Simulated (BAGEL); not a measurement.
**One shape, several levels: CS (carbon monosulfide)**

Wanted: a comparison of 4 runs (B3LYP/6-31G*, B3LYP/cc-pVTZ, PBE0/cc-pVTZ, RI-MP2/cc-pVTZ) of CS (carbon monosulfide). 

The calculation is run with BAGEL 1.2.2.

16 further runs of the same task are left out: 1 that didn't finish, 15 set aside as unsound or not needed.

### 1 The system as given

CS: 2 atoms, total charge 0, spin state singlet. As SMILES, `[C-]#[S+]`. The bond length is the measured one.

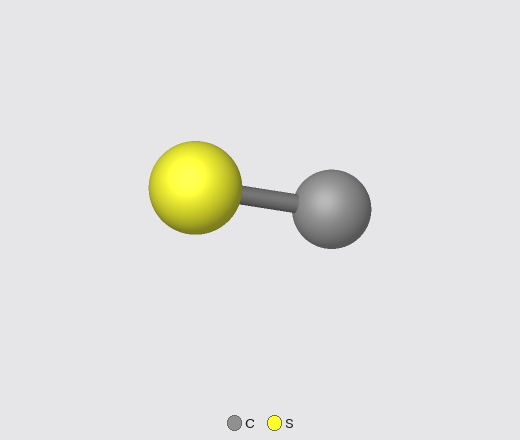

The structure, seen from a chosen angle (carbon grey, sulfur yellow).

### 2 A single-point energy at B3LYP/6-31G(d) (density fitting with qzvpp-jkfit, spherical functions) (run 1)

input.json

```json
{ "bagel": [

{
  "title": "molecule",
  "basis": "6-31gs.json",
  "df_basis": "qzvpp-jkfit",
  "angstrom": true,
  "geometry": [
    { "atom": "C", "xyz": [    0.000000,    0.000000,    0.000000 ] },
    { "atom": "S", "xyz": [    0.000000,    0.000000,    1.534941 ] }
  ]
},
{
  "title": "ks",
  "xc_func": "b3lyp"
},
{
  "title": "print",
  "file": "orbitals.molden",
  "orbitals": true
}

]}
```

The basis set 6-31G* is read from a file made from the Basis Set Exchange's data (not shown).

Started as:

```
$ BAGEL_NUM_THREADS=1 BAGEL input.json > input.out
```

Standard output:

```text
* using 1 threads per process

  ===============================================================
  ===============================================================

  *** Geometry ***

  { "atom" : "C", "xyz" : [      0.000000,      0.000000,      0.000000 ] },
  { "atom" : "S", "xyz" : [      0.000000,      0.000000,      2.900618 ] },

  Number of auxiliary basis functions:      203

  Since a DF basis is specified, we compute 2- and 3-index integrals:
    o Being stored without compression. Storage requirement is 0.002 GB

  Number of basis functions:       32
  Number of electrons      :       22

    * METHOD: MOLECULE                             0.05

  *** Kohn-Sham DFT ***

    * Removing 1913 points whose weight is below 1.00e-10
    * Grid points: 27899

  === Nuclear Repulsion ===
    33.0963940792

       - DIIS with orbital gradients will be used.

  === KS iteration (b3lyp / 6-31gs.json) ===
      0       -429.15678293          0.15961626           0.05
      1       -424.95987735          0.26002569           0.04
      2       -426.73444599          0.18879973           0.04
      3       -433.52124138          0.13108977           0.04
      4       -436.10481574          0.02619421           0.04
      5       -436.13084578          0.02416896           0.04
[... 9 lines of this table left out ...]
     15       -436.20487335          0.00000002           0.04
     16       -436.20487335          0.00000000           0.04
    * SCF iteration converged.

    * Permanent dipole moment:
           (    0.000000,    -0.000000,    -0.619399) a.u.

    * METHOD: KS                                   0.72

    * METHOD: PRINT                                0.00

  ===============================================================
```

Run time: 0.92 s. Hardware: 1 thread of Arm Neoverse N1, shared host.

### 3 The energy at B3LYP/cc-pVTZ (density fitting with qzvpp-jkfit) (run 2)

calc.json

```json
{ "bagel": [

{
  "title": "molecule",
  "basis": "cc-pvtz.json",
  "df_basis": "qzvpp-jkfit",
  "angstrom": true,
  "geometry": [
    { "atom": "C", "xyz": [    0.000000,    0.000000,    0.000000 ] },
    { "atom": "S", "xyz": [    0.000000,    0.000000,    1.534941 ] }
  ]
},
{
  "title": "ks",
  "xc_func": "b3lyp"
},
{
  "title": "print",
  "file": "orbitals.molden",
  "orbitals": true
}

]}
```

The basis set cc-pVTZ is read from a file made from the Basis Set Exchange's data (not shown).

Started as:

```
$ BAGEL_NUM_THREADS=1 BAGEL calc.json > calc.out
```

Standard output:

```text
* using 1 threads per process

  ===============================================================
  ===============================================================

  *** Geometry ***

  { "atom" : "C", "xyz" : [      0.000000,      0.000000,      0.000000 ] },
  { "atom" : "S", "xyz" : [      0.000000,      0.000000,      2.900618 ] },

  Number of auxiliary basis functions:      203

  Since a DF basis is specified, we compute 2- and 3-index integrals:
    o Being stored without compression. Storage requirement is 0.007 GB

  Number of basis functions:       64
  Number of electrons      :       22

    * METHOD: MOLECULE                             0.07

  *** Kohn-Sham DFT ***

    * Removing 1913 points whose weight is below 1.00e-10
    * Grid points: 27899

  === Nuclear Repulsion ===
    33.0963940792

       - DIIS with orbital gradients will be used.

  === KS iteration (b3lyp / cc-pvtz.json) ===
      0       -413.32589497          0.14317825           0.08
      1       -421.25626177          0.24039317           0.07
      2       -424.75507581          0.15956300           0.06
      3       -433.10530740          0.09632664           0.06
      4       -435.81182438          0.04571445           0.06
      5       -436.07677536          0.03128349           0.07
[... 9 lines of this table left out ...]
     15       -436.25931581          0.00000004           0.07
     16       -436.25931581          0.00000000           0.06
    * SCF iteration converged.

    * Permanent dipole moment:
           (   -0.000000,    -0.000000,    -0.739419) a.u.

    * METHOD: KS                                   1.27

    * METHOD: PRINT                                0.02

  ===============================================================
```

It took 1.5 s on 1 thread of Arm Neoverse N1, shared host; peak memory 0.11 GiB.

Run 3 isn't shown in full; the table further down has it.

### 4 A single-point energy at RI-MP2/cc-pVTZ (density fitting with qzvpp-jkfit) (run 4)

input.json

```json
{ "bagel": [

{
  "title": "molecule",
  "basis": "cc-pvtz.json",
  "df_basis": "qzvpp-jkfit",
  "angstrom": true,
  "geometry": [
    { "atom": "C", "xyz": [    0.000000,    0.000000,    0.000000 ] },
    { "atom": "S", "xyz": [    0.000000,    0.000000,    1.534941 ] }
  ]
},
{ "title": "hf" },
{ "title": "mp2", "ncore": 6 }

]}
```

The basis set cc-pVTZ is read from a file made from the Basis Set Exchange's data (not shown).

Started as:

```
$ BAGEL_NUM_THREADS=1 BAGEL input.json > input.out
```

Standard output:

```text
* using 1 threads per process

  ===============================================================
  ===============================================================

  *** Geometry ***

  { "atom" : "C", "xyz" : [      0.000000,      0.000000,      0.000000 ] },
  { "atom" : "S", "xyz" : [      0.000000,      0.000000,      2.900618 ] },

  Number of auxiliary basis functions:      203

  Since a DF basis is specified, we compute 2- and 3-index integrals:
    o Being stored without compression. Storage requirement is 0.007 GB

[... 18 lines left out ...]
    * SCF iteration converged.
[... 1 line left out ...]
    * Permanent dipole moment:
[... 2 lines left out ...]
    * METHOD: HF                                   0.20

  *** RHF ***

  === Nuclear Repulsion ===
    33.0963940792

      * DIIS with orbital gradients will be used.

  === RHF iteration (cc-pvtz.json) ===
      0       -435.35263159          0.00000000           0.01
    * SCF iteration converged.

    * Permanent dipole moment:
           (    0.000000,    -0.000000,    -0.612886) a.u.

  === DF-MP2 calculation ===

    * freezing 6 orbitals
    * 3-index integral transformation done
    * assembly done

      MP2 correlation energy:   -0.3028187573      0.01

      MP2 total energy:       -435.6554503463

    * METHOD: MP2                                  0.03

  ===============================================================
```

Run time: 0.46 s. Hardware: 1 thread of Arm Neoverse N1, shared host.

### 5 Overview of the runs

```csv
run,level,frozen core orbitals,energy (Eh),dipole moment (D),HOMO energy (eV),LUMO energy (eV),wall time
1,"B3LYP/6-31G* (density fitting with qzvpp-jkfit, spherical functions)",–,-436.204873,1.57,-8.39,-2.19,0.92 s
2,B3LYP/cc-pVTZ (density fitting with qzvpp-jkfit),–,-436.259316,1.88,-8.59,-2.48,1.5 s
3,PBE0/cc-pVTZ (density fitting with qzvpp-jkfit),–,-436.049640,1.86,-8.85,-2.26,1.4 s
4,RI-MP2/cc-pVTZ (density fitting with qzvpp-jkfit),6,-435.655450,–,–,–,0.46 s
```

### 6 Summary of results

| quantity | value |
| --- | --- |
| run 4: total energy | -435.65545 Eh |
| run 4: correlation energy (6 core orbitals frozen) | -302.8 mEh |

In words: Over runs 1, 2, 3 the dipole moment (its size) runs from 1.57 D (B3LYP/6-31G*) to 1.88 D (B3LYP/cc-pVTZ). Over runs 1, 2, 3 the HOMO–LUMO gap runs from 6.11 eV (B3LYP/cc-pVTZ) to 6.59 eV (PBE0/cc-pVTZ). Totals of different functionals can't be ranked against each other. All runs together took 4.3 s, the longest 1.5 s.
